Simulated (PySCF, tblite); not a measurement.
# GaF3: metal-cation adducts

What do calculations give for the metal-cation adducts of GaF3 (`[F][Ga]([F])[F]`)?

Computed with tblite 0.8.0 and PySCF 2.14.0 and routines of our own; the level stands in each step. Atoms count from 0.

### 1 The system as given

4 atoms, charge 0, multiplicity 1; geometry from: start built from the parent or by distance geometry.

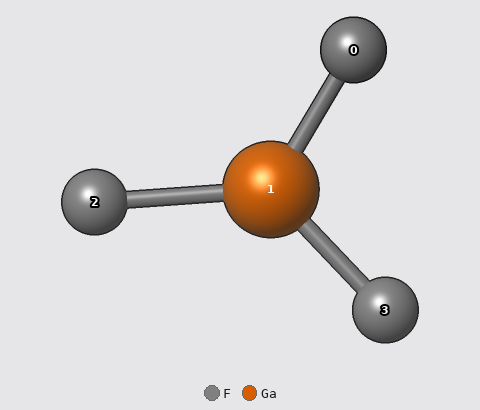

The starting geometry (fluorine grey, gallium orange); sticks join atoms by distance alone.

### 2 Geometry optimisation with GFN2-xTB

The job: settings as JSON, then the geometry in Å.

```
{"job": {"kind": "relax", "xc": "GFN2-xTB", "basis": "xTB"}, "charge": 0, "multiplicity": 1}
F     -0.830300     1.533000    -0.038000
Ga     0.064400    -0.024200     0.084300
F      1.994500    -0.174000    -0.036000
F     -1.208100    -1.325300    -0.056000
```

Run with:

```console
$ OMP_NUM_THREADS=1 python redox_run.py task.json out
```

The driver reads the jobs from task.json and runs them one after another.

Output:

```text
step      E/eV     max force
  0    -422.56665    1.484
  1    -422.61534    1.361
  2    -422.75926    1.723
  3    -422.80087    0.379
  4    -422.81384    0.303
  5    -422.81941    0.263
  6    -422.82204    0.211
  7    -422.82766    0.310
  8    -422.83332    0.350
  9    -422.84276    0.364
 10    -422.84758    0.248
 11    -422.84945    0.133
 12    -422.85015    0.128
 13    -422.85074    0.147
 14    -422.85197    0.169
 15    -422.85326    0.142
 16    -422.85408    0.067
 17    -422.85426    0.013
 18    -422.85428    0.003
```

Hardware: 1 thread of Arm Neoverse V1, shared host.

Relaxation path:

```tsv
step	energy from step 0 (eV)	largest force (eV/Å)
0	0.0000	1.4838
1	-0.0487	1.3607
2	-0.1926	1.7231
3	-0.2342	0.3795
4	-0.2472	0.3027
5	-0.2528	0.2630
6	-0.2554	0.2107
7	-0.2610	0.3103
8	-0.2667	0.3495
9	-0.2761	0.3635
10	-0.2809	0.2484
11	-0.2828	0.1334
12	-0.2835	0.1285
13	-0.2841	0.1466
14	-0.2853	0.1687
15	-0.2866	0.1422
16	-0.2874	0.0671
17	-0.2876	0.0134
18	-0.2876	0.0033
```

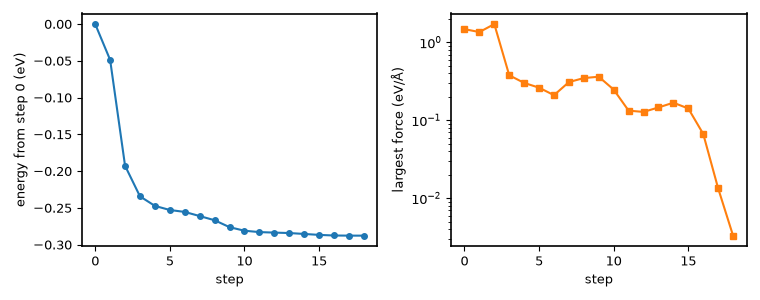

Energy and force, step by step.

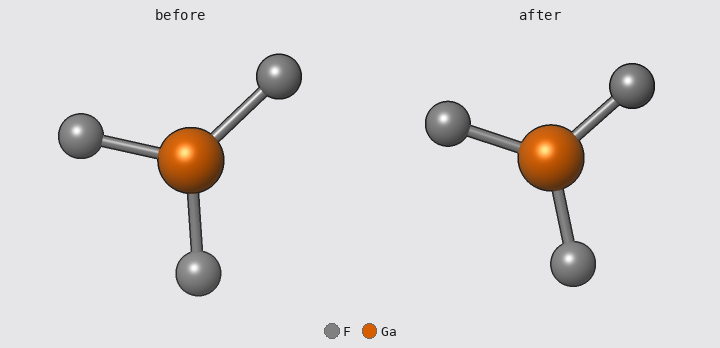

The geometry before (left) and after (right).

Close pairs (by a distance rule), those that changed most:

```tsv
bond	before (Å)	after (Å)	change (Å)
Ga1–F2	1.940	1.732	-0.207
Ga1–F3	1.825	1.733	-0.093
F0–Ga1	1.800	1.732	-0.068
```

The end geometry stands in the next job.

### 3 Harmonic vibrations with GFN2-xTB

The job: settings as JSON, then the geometry in Å.

```
{"job": {"kind": "ir", "xc": "GFN2-xTB", "basis": "xTB"}, "charge": 0, "multiplicity": 1}
F     -0.691822     1.588621    -0.008862
Ga     0.005225     0.002773    -0.011094
F      1.726989    -0.188018    -0.000705
F     -1.019924    -1.393830    -0.025047
```

Output:

```text
mode    cm-1     km/mol
  1     108.8     23.05
  2     108.9     23.04
  3     143.9     41.89
  4     412.1      0.00
  5     501.6     53.78
  6     501.9     53.80
ZPE 10.630  H(298)-E 27.984  G(298)-E -63.701 kJ/mol  S 307.51 J/(mol K)
```

The strongest bands and the atoms that carry them (share of the mass-weighted mode):

```tsv
cm⁻¹	km/mol	atoms
109	23.1	F0 46 %, F2 33 %, Ga1 16 %
109	23.0	F3 50 %, F2 24 %, Ga1 16 %, F0 10 %
144	41.9	Ga1 45 %, F0 18 %, F2 18 %, F3 18 %
502	53.8	F3 46 %, Ga1 29 %, F2 17 %
502	53.8	F0 40 %, F2 30 %, Ga1 29 %
```

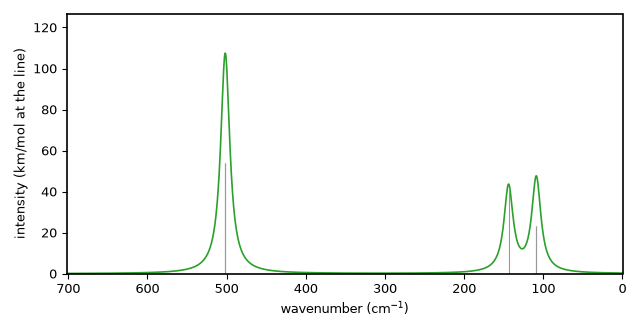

The infrared spectrum from these modes, unscaled. Lines are broadened to a width of 14 cm⁻¹ (Lorentzian).

### 4 Geometry optimisation at PBE0-D3(BJ)/def2-SVP

The job: settings as JSON, then the geometry in Å.

```
{"job": {"xc": "PBE0", "basis": "def2-SVP", "d3": "d3bj", "grid": 1, "kind": "geom"}, "charge": 0, "multiplicity": 1}
F     -0.691822     1.588621    -0.008862
Ga     0.005225     0.002773    -0.011094
F      1.726989    -0.188018    -0.000705
F     -1.019924    -1.393830    -0.025047
```

Output:

```text
step   0  E = -2223.47565705  max force = 0.002822
step   1  E = -2223.47570731  max force = 0.000215
step   2  E = -2223.47570993  max force = 0.000142
optimisation converged
```

Wall time 5.1 s (1 thread of Arm Neoverse V1, shared host).

The steps of the relaxation:

```tsv
step	energy from step 0 (eV)	largest force component (eV/Å)
0	0.0000	0.1451
1	-0.0014	0.0111
2	-0.0014	0.0073
```

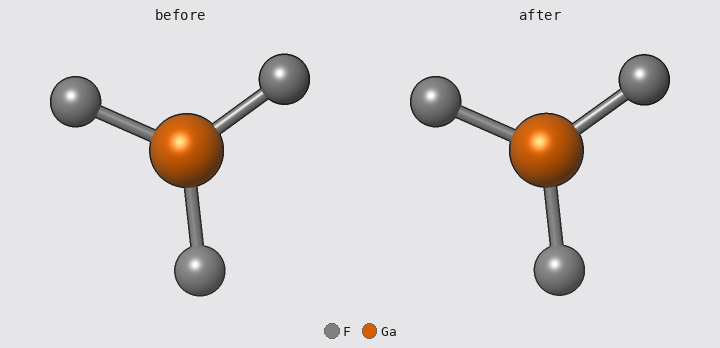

Before and after, at one scale.

Close pairs (by a distance rule), those that changed most:

```tsv
bond	before (Å)	after (Å)	change (Å)
Ga1–F3	1.733	1.727	-0.005
F0–Ga1	1.732	1.727	-0.005
Ga1–F2	1.732	1.728	-0.005
```

The next job starts from the end point, and lists it.

```tsv
at the end point	value
point group (found at 0.08 Å tolerance)	D3h
rotational constants (GHz, main isotopes)	5.970, 5.917, 2.972
dipole moment (D)	0.03
```

### 5 Harmonic vibrations (GaF3): PBE0-D3(BJ)/def2-SVP

The job: settings as JSON, then the geometry in Å.

```
{"job": {"xc": "PBE0", "basis": "def2-SVP", "d3": "d3bj", "grid": 2, "kind": "hessian"}, "charge": 0, "multiplicity": 1}
F     -0.698047     1.581184    -0.008779
Ga     0.007050     0.004186    -0.010283
F      1.724217    -0.186226    -0.003283
F     -1.012752    -1.389598    -0.023363
```

Output:

```text
coarse grid: 23320 points
cycle   1  E = -2223.2682032436  dE = -2.829e-01  |g| = 1.111e+00  |ddm| = 2.373e+00
cycle   2  E = -2222.8620711602  dE =  4.061e-01  |g| = 1.959e+00  |ddm| = 2.198e+00
cycle   3  E = -2223.4755315364  dE = -6.135e-01  |g| = 3.547e-02  |ddm| = 1.410e+00
cycle   4  E = -2223.4756047253  dE = -7.319e-05  |g| = 3.076e-02  |ddm| = 2.972e-02
cycle   5  E = -2223.4757094099  dE = -1.047e-04  |g| = 1.898e-03  |ddm| = 1.280e-02
cycle   6  E = -2223.4757099053  dE = -4.954e-07  |g| = 3.684e-04  |ddm| = 1.135e-03
final grid: 48104 points
cycle   7  E = -2223.4756881041  dE = -5.543e-08  |g| = 5.081e-04  |ddm| = 6.520e-04
cycle   8  E = -2223.4756880350  dE =  6.903e-08  |g| = 8.169e-04  |ddm| = 8.154e-04
cycle   9  E = -2223.4756881460  dE = -1.110e-07  |g| = 5.339e-05  |ddm| = 5.128e-04
cycle  10  E = -2223.4756881463  dE = -3.006e-10  |g| = 1.173e-05  |ddm| = 2.870e-05
cycle  11  E = -2223.4756881464  dE = -3.047e-11  |g| = 3.240e-06  |ddm| = 7.003e-06
converged SCF energy = -2223.4756881464

mode    cm-1
  1     187.4
  2     187.7
  3     203.9
  4     680.6
  5     778.4
  6     778.7
ZPE 16.848  H(298)-E 32.031  G(298)-E -55.020 kJ/mol  S 291.97 J/(mol K)
```

It took 26 s on 1 thread of Arm Neoverse V1, shared host; peak memory 1 GiB.

Zero-point energy 16.85 kJ/mol (xTB gave 10.63).

### 6 Single point (GaF3): wB97X-D3(BJ)/def2-TZVP

Geometry: PBE0-D3(BJ)/def2-SVP.

The job: settings as JSON, then the geometry in Å.

```
{"job": {"kind": "sp", "xc": "wB97X", "basis": "def2-TZVP", "d3": "d3bj", "grid": 2}, "charge": 0, "multiplicity": 1}
F     -0.698047     1.581184    -0.008779
Ga     0.007050     0.004186    -0.010283
F      1.724217    -0.186226    -0.003283
F     -1.012752    -1.389598    -0.023363
```

Output:

```text
coarse grid: 23320 points
cycle   1  E = -2224.4208499762  dE = -4.140e-01  |g| = 1.162e+00  |ddm| = 1.872e+00
cycle   2  E = -2224.3400141883  dE =  8.084e-02  |g| = 1.535e+00  |ddm| = 1.222e+00
cycle   3  E = -2224.6104487569  dE = -2.704e-01  |g| = 4.216e-02  |ddm| = 6.142e-01
cycle   4  E = -2224.6108044455  dE = -3.557e-04  |g| = 1.101e-02  |ddm| = 3.640e-02
cycle   5  E = -2224.6108404563  dE = -3.601e-05  |g| = 6.093e-03  |ddm| = 1.300e-02
cycle   6  E = -2224.6108456579  dE = -5.202e-06  |g| = 1.445e-03  |ddm| = 3.506e-03
final grid: 48104 points
cycle   7  E = -2224.6109096187  dE = -8.002e-07  |g| = 1.324e-03  |ddm| = 1.668e-03
cycle   8  E = -2224.6109096723  dE = -5.359e-08  |g| = 1.347e-03  |ddm| = 1.091e-03
cycle   9  E = -2224.6109097974  dE = -1.251e-07  |g| = 8.736e-05  |ddm| = 4.990e-04
cycle  10  E = -2224.6109098014  dE = -4.043e-09  |g| = 6.903e-05  |ddm| = 1.495e-04
converged SCF energy = -2224.6109098014
```

Run time: 5.2 s. Hardware: 1 thread of Arm Neoverse V1, shared host.

Orbitals, density, ELF and potential are computed afterwards from the orbital file.

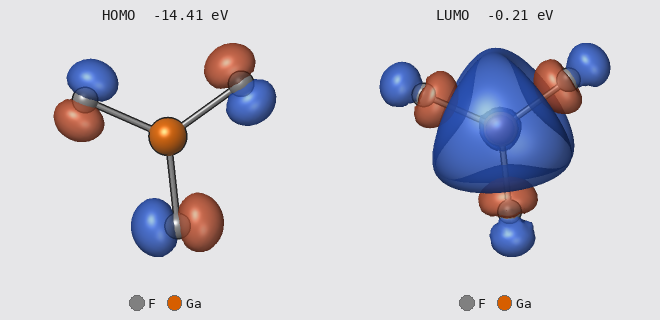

wB97X/def2-TZVP orbitals near the gap, drawn at the value that encloses 70 % of each; the two colours are the two signs.

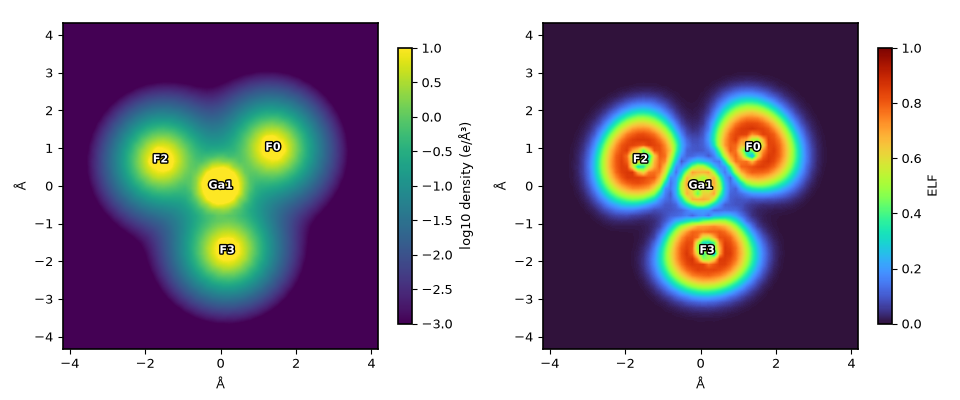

Density (left) and ELF (right) in a plane through or near 4 of the atoms.

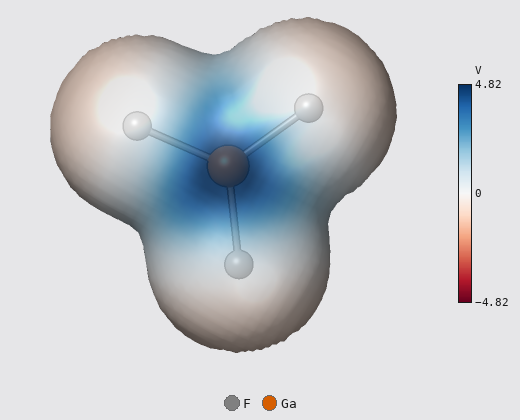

Electrostatic potential on the surface of density 0.002 e/bohr³; red is low, blue high. It runs from -0.80 V near F3 to 4.82 V near Ga1.

### 7 Optimising the geometry with GFN2-xTB

This step treats GaCuF₃+, `[F][Ga]([F])[F].[Cu+]`.

The job: settings as JSON, then the geometry in Å.

```
{"job": {"kind": "relax", "xc": "GFN2-xTB", "basis": "xTB"}, "charge": 1, "multiplicity": 1}
F     -0.681800     1.575100    -0.014100
Ga    -0.003700     0.012800    -0.033300
F      1.741700    -0.193800    -0.000100
F     -1.015200    -1.375000    -0.044000
Cu    -1.399200     3.425700     0.188600
```

Output:

```text
step      E/eV     max force
  0    -515.56840    1.996
  1    -515.63674    1.214
  2    -515.68552    0.380
  3    -515.69654    0.448
  4    -515.71109    0.385
  5    -515.72188    0.347
  6    -515.72758    0.322
  7    -515.73152    0.239
  8    -515.73454    0.184
  9    -515.73665    0.173
 10    -515.73948    0.181
 11    -515.74234    0.154
 12    -515.74428    0.176
 13    -515.74590    0.181
 14    -515.74832    0.176
 15    -515.75204    0.258
 16    -515.75588    0.247
 17    -515.75799    0.129
 18    -515.75855    0.025
 19    -515.75857    0.011
 20    -515.75858    0.011
 21    -515.75859    0.011
 22    -515.75862    0.016
 23    -515.75866    0.027
 24    -515.75872    0.028
 25    -515.75876    0.018
 26    -515.75877    0.009
```

The steps of the relaxation:

```tsv
step	energy from step 0 (eV)	largest force (eV/Å)
0	0.0000	1.9957
1	-0.0683	1.2144
2	-0.1171	0.3799
3	-0.1281	0.4482
4	-0.1427	0.3845
5	-0.1535	0.3473
6	-0.1592	0.3217
7	-0.1631	0.2392
8	-0.1661	0.1844
9	-0.1683	0.1732
10	-0.1711	0.1814
11	-0.1739	0.1544
12	-0.1759	0.1761
13	-0.1775	0.1807
14	-0.1799	0.1763
15	-0.1836	0.2581
16	-0.1875	0.2469
17	-0.1896	0.1289
18	-0.1902	0.0248
19	-0.1902	0.0107
20	-0.1902	0.0109
21	-0.1902	0.0108
22	-0.1902	0.0164
23	-0.1903	0.0269
24	-0.1903	0.0281
25	-0.1904	0.0181
26	-0.1904	0.0089
```

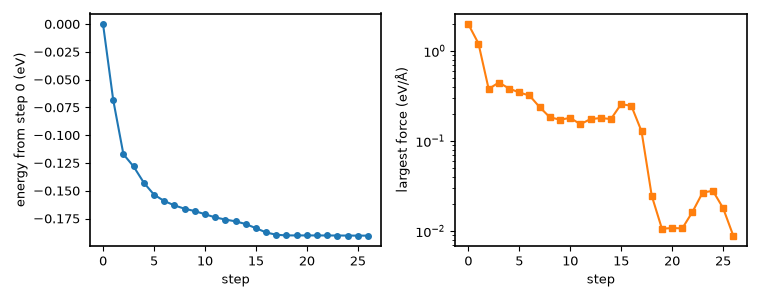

Energy and largest force along the relaxation.

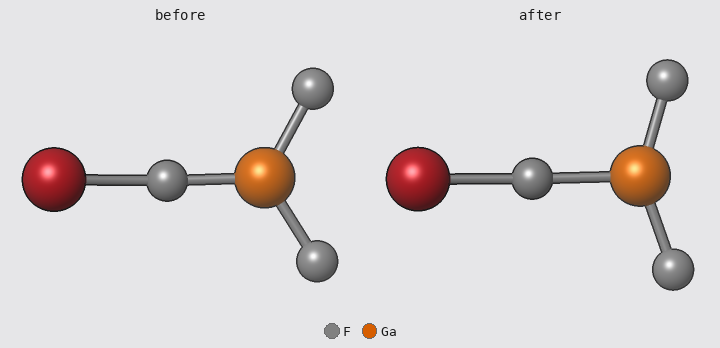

The geometry before (left) and after (right).

Distances of close pairs at the start and the end, largest changes first:

```tsv
bond	before (Å)	after (Å)	change (Å)
F0–Ga1	1.703	1.886	+0.182
Ga1–F2	1.758	1.727	-0.031
Ga1–F3	1.717	1.727	+0.010
F0–Cu4	1.995	2.001	+0.006
```

The next job starts from the end point, and lists it.

### 8 Infrared spectrum with GFN2-xTB

The job: settings as JSON, then the geometry in Å.

```
{"job": {"kind": "ir", "xc": "GFN2-xTB", "basis": "xTB"}, "charge": 1, "multiplicity": 1}
F     -0.651101     1.550964     0.048124
Ga     0.089923    -0.181596    -0.019780
F      1.808465    -0.009068    -0.017311
F     -1.207769    -1.320052    -0.065803
Cu    -1.397818     3.404556     0.151960
```

Output:

```text
mode    cm-1     km/mol
  1      19.3      0.28
  2      64.8      0.72
  3      94.8     29.29
  4     112.1     24.06
  5     134.1     44.62
  6     149.1      2.91
  7     336.6     70.46
  8     433.6     31.97
  9     524.6     29.29
ZPE 11.180  H(298)-E 35.112  G(298)-E -79.455 kJ/mol  S 384.26 J/(mol K)
```

The strongest bands and the atoms that carry them (share of the mass-weighted mode):

```tsv
cm⁻¹	km/mol	atoms
65	0.7	F0 63 %, F3 13 %, F2 12 %
95	29.3	F3 38 %, F2 34 %, Cu4 26 %
112	24.1	F0 77 %
134	44.6	Ga1 40 %, F0 26 %, F2 17 %, F3 17 %
149	2.9	Ga1 49 %, Cu4 38 %
337	70.5	F0 84 %
434	32.0	F2 44 %, F3 43 %
525	29.3	F3 34 %, Ga1 33 %, F2 33 %
```

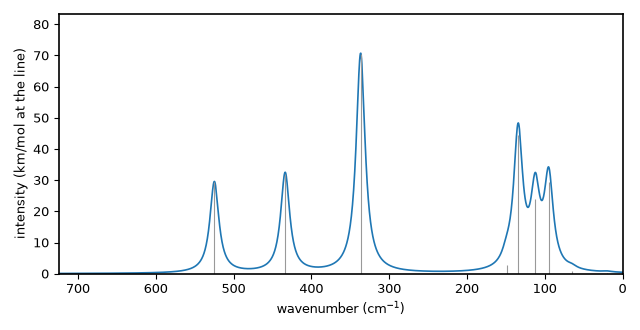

The infrared spectrum from these modes, unscaled. Lines are broadened to a width of 14 cm⁻¹ (Lorentzian).

### 9 Geometry optimisation at PBE0-D3(BJ)/def2-SVP

This step treats GaCuF3+, `[F][Ga]([F])[F].[Cu+]`.

The job: settings as JSON, then the geometry in Å.

```
{"job": {"xc": "PBE0", "basis": "def2-SVP", "d3": "d3bj", "grid": 1, "kind": "geom"}, "charge": 1, "multiplicity": 1}
F     -0.651101     1.550964     0.048124
Ga     0.089923    -0.181596    -0.019780
F      1.808465    -0.009068    -0.017311
F     -1.207769    -1.320052    -0.065803
Cu    -1.397818     3.404556     0.151960
```

Output:

```text
step   0  E = -3863.24431324  max force = 0.019071
step   1  E = -3863.24709337  max force = 0.008076
step   2  E = -3863.24762008  max force = 0.003237
step   3  E = -3863.24767568  max force = 0.001341
step   4  E = -3863.24768951  max force = 0.000938
step   5  E = -3863.24767281  max force = 0.001467
step   6  E = -3863.24769979  max force = 0.000728
step   7  E = -3863.24770328  max force = 0.000262
optimisation converged
```

It took 40 s on 1 thread of Arm Neoverse V1, shared host.

The steps of the relaxation:

```tsv
step	energy from step 0 (eV)	largest force component (eV/Å)
0	0.0000	0.9807
1	-0.0757	0.4153
2	-0.0900	0.1665
3	-0.0915	0.0690
4	-0.0919	0.0482
5	-0.0914	0.0754
6	-0.0922	0.0374
7	-0.0922	0.0135
```

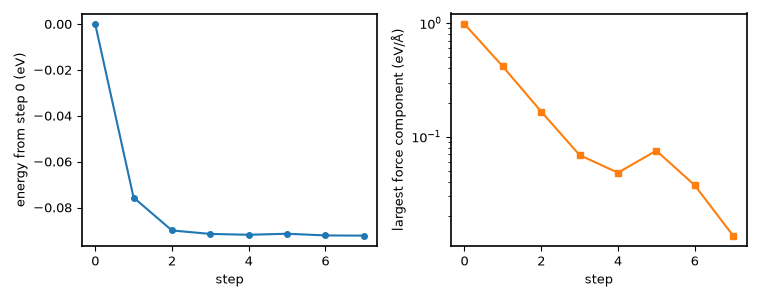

Energy and force, step by step.

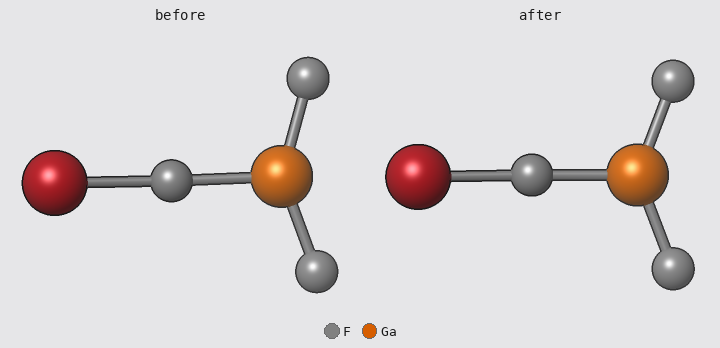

The geometry before (left) and after (right).

Distances of close pairs at the start and the end, largest changes first:

```tsv
bond	before (Å)	after (Å)	change (Å)
F0–Ga1	1.886	1.809	-0.076
F0–Cu4	2.001	1.944	-0.057
Ga1–F2	1.727	1.707	-0.021
Ga1–F3	1.727	1.707	-0.020
```

The next job starts from the end point, and lists it.

```tsv
at the end point	value
point group (found at 0.08 Å tolerance)	C2v
rotational constants (GHz, main isotopes)	5.230, 0.792, 0.688
```

### 10 Harmonic vibrations (GaCuF₃+): PBE0-D3(BJ)/def2-SVP

The job: settings as JSON, then the geometry in Å.

```
{"job": {"xc": "PBE0", "basis": "def2-SVP", "d3": "d3bj", "grid": 2, "kind": "hessian"}, "charge": 1, "multiplicity": 1}
F     -0.601205     1.568892     0.056344
Ga     0.043530    -0.119916    -0.019597
F      1.750072    -0.117397    -0.024525
F     -1.227994    -1.258328    -0.058973
Cu    -1.322790     3.371480     0.143976
```

Output:

```text
coarse grid: 30760 points
cycle   1  E = -3862.9271866107  dE = -2.300e-01  |g| = 1.419e+00  |ddm| = 2.644e+00
cycle   2  E = -3862.3322902931  dE =  5.949e-01  |g| = 2.390e+00  |ddm| = 2.562e+00
cycle   3  E = -3863.2373510603  dE = -9.051e-01  |g| = 2.556e-01  |ddm| = 1.686e+00
cycle   4  E = -3863.2457938283  dE = -8.443e-03  |g| = 1.049e-01  |ddm| = 2.100e-01
cycle   5  E = -3863.2476136757  dE = -1.820e-03  |g| = 2.231e-02  |ddm| = 8.380e-02
cycle   6  E = -3863.2476837435  dE = -7.007e-05  |g| = 5.868e-03  |ddm| = 1.453e-02
cycle   7  E = -3863.2477000649  dE = -1.632e-05  |g| = 3.131e-03  |ddm| = 1.643e-02
cycle   8  E = -3863.2477026315  dE = -2.567e-06  |g| = 1.245e-03  |ddm| = 5.013e-03
final grid: 61144 points
cycle   9  E = -3863.2476357064  dE = -1.214e-07  |g| = 1.759e-03  |ddm| = 3.064e-03
cycle  10  E = -3863.2476349850  dE =  7.214e-07  |g| = 2.850e-03  |ddm| = 2.817e-03
cycle  11  E = -3863.2476362676  dE = -1.283e-06  |g| = 1.323e-04  |ddm| = 1.611e-03
cycle  12  E = -3863.2476362743  dE = -6.656e-09  |g| = 9.649e-05  |ddm| = 2.704e-04
cycle  13  E = -3863.2476362784  dE = -4.154e-09  |g| = 3.166e-05  |ddm| = 2.944e-04
cycle  14  E = -3863.2476362787  dE = -2.483e-10  |g| = 7.117e-06  |ddm| = 7.026e-05
cycle  15  E = -3863.2476362787  dE = -2.092e-11  |g| = 2.576e-06  |ddm| = 1.252e-05
converged SCF energy = -3863.2476362787

mode    cm-1
  1      18.3
  2      58.0
  3     153.1
  4     190.6
  5     193.3
  6     240.1
  7     647.0
  8     721.6
  9     840.8
ZPE 18.319  H(298)-E 39.562  G(298)-E -69.082 kJ/mol  S 364.40 J/(mol K)
```

Run time: 94 s. Hardware: 1 thread of Arm Neoverse V1, shared host; peak memory 1.4 GiB.

Zero-point energy 18.32 kJ/mol (xTB gave 11.18).

(Part 1 of 4 ends here.)
